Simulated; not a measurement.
# GaSb: 6 runs along one coordinate

System: GaSb (slab, 4 atoms in the cell).
Method: DFT PBE+D3(BJ), scalar-relativistic, plane waves, PAW, PAW set soft_1, no spin polarisation.

The 6 runs differ only in the geometry, by a shift of atoms along one path in a fixed cell. The shift s is measured from run 4: Sb4 moves along the Cartesian direction (0.00, 0.00, 1.00), and Ga3 with it in fixed proportion.

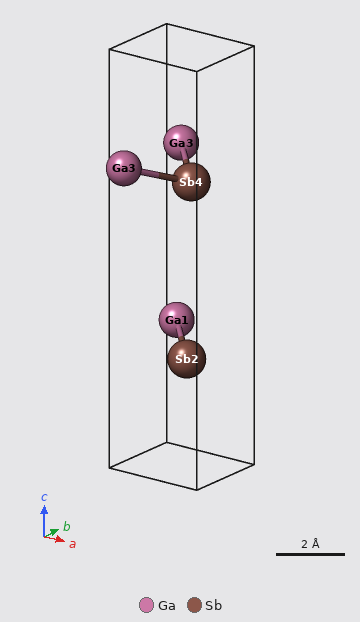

Figure 1. The structure of run 4 (ball-and-stick view of the cell of the calculation, with the vacuum cut short, seen slightly off an axis; atoms are numbered from 1 in the order of the input). An atom can appear more than once, as a periodic image.

## Input of run 4
```yaml
crystal:
  lattice:
    - [4.3491655765, 0.0, 0.0]
    - [-2.1745827882, 3.7664878745, 0.0]
    - [0.0, 0.0, 18.910290391]
  atoms:
    - { symbol: Ga, position: [0.3333333333, 0.6666666667, 0.2752546411] }
    - { symbol: Sb, position: [0.6666666667, 0.3333333333, 0.2379656741] }
    - { symbol: Ga, position: [0.1666666667, 1.0, 0.5399330301] }
    - { symbol: Sb, position: [0.5, 0.6666666667, 0.502644063] }
basis:
  ecutwfc: 420
kpoints:
  mp_grid: { grid: [6, 6, 1] }
hamiltonian:
  xc: pbe
  pseudopotentials: { kind: paw, paw: { folder: soft_1 } }
  dispersion: d3bj
scf:
  occupations: { method: gaussian, width: 0.05 }
output:
  forces: true
  eigenvalues: true
efield:
  axis: 3
  dipole_correction: true
  ramp_width: 0.04
```

Command:
```bash
dft run input.yaml --threads 1 --pin off --max-ram 3072MiB --backend cpu --events-out ev --progress --plain --runs-dir out
```

Run 5 differs from it as follows:
```diff
-    - { symbol: Ga, position: [0.1666666667, 1.0, 0.5399330301] }
-    - { symbol: Sb, position: [0.5, 0.6666666667, 0.502644063] }
+    - { symbol: Ga, position: [0.1666666667, 1.0, 0.5610855345] }
+    - { symbol: Sb, position: [0.5, 0.6666666667, 0.5237965674] }
```

## Results, with one run withheld

| run | shift s of Sb4 (Å) | free energy per atom, from the lowest run given (meV) | gap on the mesh (eV) | force along the path (eV/Å) |
| --- | --- | --- | --- | --- |
| 1 | −0.8000 | 0.00 | 0.28 | −0.319 |
| 2 | −0.5300 | 19.88 | 0.28 | −0.268 |
| 3 | −0.2800 | 35.01 | 0.30 | −0.217 |
| 4 | 0.0000 | 48.36 | 0.32 | −0.166 |
| 5 | 0.4000 | ? | ? | ? |
| 6 | 1.0000 | 74.69 | 0.41 | −0.062 |

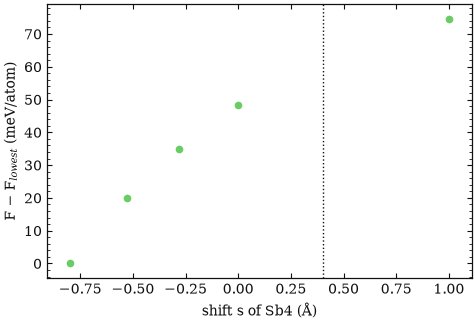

Figure 2. Free energy per atom of the runs given; the dotted line marks run 5.

Estimate the energy of run 5 from the others.

A cubic polynomial in the coordinate, fitted to the 5 runs given, misses them by at most 0.05 meV per atom. With x = s + 0.1220, it reads F = 42.945 + 47.077 x − 21.275 x² + 4.0402 x³ (meV per atom). At run 5 it gives 62.30 meV per atom, and the run itself gives 62.07. The slope of the fit gives a force −dF/ds of −0.113 eV/Å along the path (summed over the atoms that move), and the printed forces give −0.111 eV/Å. The fit has no minimum inside this range. The gap on the mesh goes, without turning, from 0.28 eV in run 1 to 0.41 eV in run 6; run 5 has 0.37 eV. These are gaps of this functional on this mesh, which can miss the band edges; they aren't the measured gap.

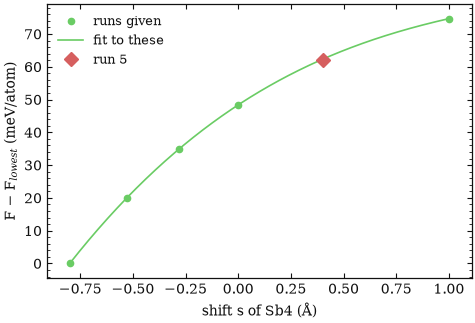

Figure 3. The fit and the withheld run.

## Output, shortened to warnings, some set-up lines, iterations and results (run 5)
```
Basis set: ecut = 420 eV, 6069 PW (Γ), exchange–correlation on 60×60×256 points (8 copies of the dense FFT grid, shifted against one another)
Symmetry: 1 space group operations
k-points: 20 of 36 (time reversal used)
Initial density: superposition of atomic densities (neutral atoms: chi_scale 0, normalization atom)
[...]
SCF iter   1: F=—  HF=-20535.220818 eV  |F-HF|=—  |Δ(HF+E_count)|=         —  Δρ=1.69e-2  dr2=1.15e0  ethr=2.05e-3  p=-0.000 e·Å  D=-6.21e-7 V/Å  ΔV_dip=0.00 eV  …
SCF iter   2: F=—  HF=-20535.041533 eV  |F-HF|=—  |Δ(HF+E_count)|=   1.79e-1  Δρ=9.08e-3  dr2=4.36e-1  ethr=2.05e-3  p=0.157 e·Å  D=9.17e-2 V/Å  ΔV_dip=-1.73 eV  …
SCF iter   3: F=—  HF=-20535.004434 eV  |F-HF|=—  |Δ(HF+E_count)|=   3.71e-2  Δρ=3.18e-3  dr2=1.09e-1  ethr=7.79e-4  p=0.095 e·Å  D=5.53e-2 V/Å  ΔV_dip=-1.05 eV  …
SCF iter   4: F=—  HF=-20535.024376 eV  |F-HF|=—  |Δ(HF+E_count)|=   1.99e-2  Δρ=3.10e-3  dr2=2.17e-1  ethr=1.94e-4  p=0.101 e·Å  D=5.92e-2 V/Å  ΔV_dip=-1.12 eV  …
SCF iter   5: F=—  HF=-20534.987624 eV  |F-HF|=—  |Δ(HF+E_count)|=   3.68e-2  Δρ=9.27e-4  dr2=8.08e-3  ethr=1.94e-4  p=0.101 e·Å  D=5.91e-2 V/Å  ΔV_dip=-1.12 eV  …
SCF iter   6: F=—  HF=-20534.986357 eV  |F-HF|=—  |Δ(HF+E_count)|=   1.27e-3  Δρ=1.73e-4  dr2=2.10e-4  ethr=1.44e-5  p=0.099 e·Å  D=5.77e-2 V/Å  ΔV_dip=-1.09 eV  …
SCF iter   7: F=—  HF=-20534.986401 eV  |F-HF|=—  |Δ(HF+E_count)|=   4.34e-5  Δρ=5.45e-5  dr2=1.05e-5  ethr=3.75e-7  p=0.099 e·Å  D=5.76e-2 V/Å  ΔV_dip=-1.09 eV  …
SCF iter   8: F=—  HF=-20534.986471 eV  |F-HF|=—  |Δ(HF+E_count)|=   6.97e-5  Δρ=1.75e-5  dr2=1.77e-6  ethr=1.88e-8  p=0.098 e·Å  D=5.74e-2 V/Å  ΔV_dip=-1.09 eV  …
SCF iter   9: F=—  HF=-20534.986471 eV  |F-HF|=—  |Δ(HF+E_count)|=   5.47e-8  Δρ=4.88e-6  dr2=1.98e-7  ethr=3.17e-9  p=0.098 e·Å  D=5.73e-2 V/Å  ΔV_dip=-1.08 eV  …
SCF iter  10: F=-20534.986471 eV  HF=-20534.986471 eV  |F-HF|=5.32e-8  |Δ(HF+E_count)|=   1.72e-8  Δρ=1.82e-6  dr2=4.20e-8  ethr=1.79e-10  p=0.098 e·Å  D=5.72e-2 V/Å  …
SCF 1 converged in 10 iterations: F = -20534.986471 eV  dr2 = 4.20e-8
SCF converged after 10 iterations
Free energy (F): -20534.986471 eV
Harris-Foulkes:  -20534.986471 eV  (|F-HF|=5.32e-8)
Internal energy: -20534.986471 eV  (E = F + TS)
E sigma→0 (E₀):  -20534.986471 eV
Fermi energy:    0.065771 eV
Dipole field:    D = 0.057067 V/Å  (p = 0.097693 e·Å, saw-weighted, corrected)
Work function:   Φ+ = 3.8650 eV   Φ− = 4.9442 eV
Levels:          The Fermi level and band energies are counted from a zero that moves with the ramp; work functions are not
--- Per-component energies (eV) ---
  E_band       = -936.543505
  E_kinetic    = 546.156839
  E_local      = -21960.148709  (includes V_loc(G=0)·N_el)
  E_nonlocal   = 590.310561
  E_hartree    = 10848.053255
  E_xc         = -321.046192
  E_vxc        = -288.723318  (∫ρ·V_xc dr)
  E_paw        = -13066.080002  (= ΣΔE_a)
  E_vpaw       = -1520.330757  (= ΣTr[D̂ρ^β])
  E_aug_tail   = -0.000114  (compensation charges beyond the density's cutoff)
  E_efield     = 0.002788  (sawtooth field / dipole correction)
  E_vefield    = 0.086056  (∫n·V_field dr)
  E_ewald      = 2828.440957
  E_disp       = -0.675853  (pairwise vdW)
  E_smearing   = -0.000000  (= −TS)
  E_closure    = 0.000000  (closes the sum)
  Σ components = -20534.986471   (vs F -20534.986471, Δ=0.00e0)
--- Forces (eV/Å), atoms counted from 1 ---
  atom   1  Ga     0.00409309     0.00101890     0.08287157
  atom   2  Sb     0.00560279    -0.00206722     0.02863531
  atom   3  Ga     0.00557140    -0.00068797    -0.01601197
  atom   4  Sb    -0.01526705     0.00173621    -0.09545506
  max |Σ_I F_I| component: 3.98e-5 eV/Å
```

Run times: 6 timed runs behind this (PBE+D3(BJ) single point; inputs of 4 atoms) took 18 to 22 s of wall time each (median 21 s), on one thread of Arm Neoverse V2. The hosts were shared, and the program was a development build.
